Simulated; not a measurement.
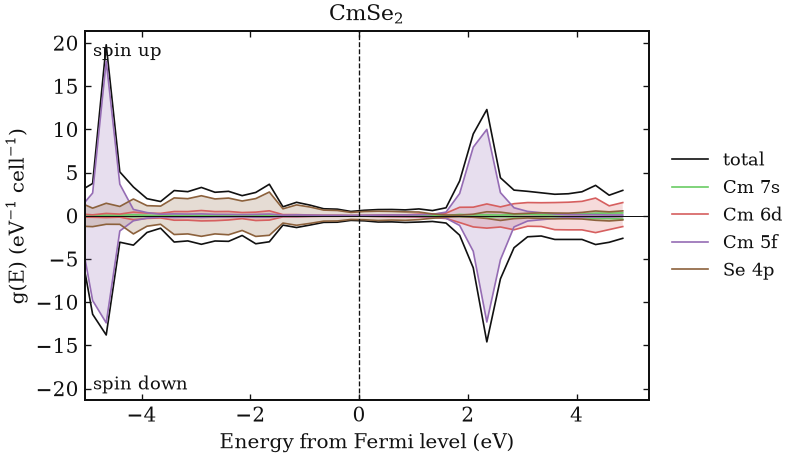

Density of states. Energies are counted from the Fermi level. The partial curves are projected on Löwdin-orthogonalised atomic shells. Spin-down states are drawn negative.

The material is CmSe2, space group P1 (No. 1), 6 atoms in the cell, a distorted cell.

Computed with an electronic-structure code: DFT with PBE, PAW plane waves, Ueff = 3.06 eV on Cm f; intersite V = 1.46 eV between Cm f and Se p, spin-polarised, 5×5×2 k mesh, 420 eV cutoff, cold smearing of 0.099 eV.

> Metal or insulator, and how many states lie at the Fermi level?

It is a metal. The density of states at the Fermi level is about 1.1 per eV and cell (mean within 0.25 eV), or 0.19 per atom.

> How spin-polarised are the states at the Fermi level?

At the Fermi level spin up gives about 0.57 and spin down about 0.56 states per eV, a polarisation (up − down)/(up + down) of about 0.0.

This magnetic state lies 3 meV an atom above the lowest one found. The atoms aren't at rest in this cell (largest force 1.6 eV/Å), so the relaxed material can differ. Spin-orbit coupling is left out, which matters for Cm.

Cost: the run behind this (6 atoms in its input) took 96 s on one thread (processor not recorded). The program was a development build.
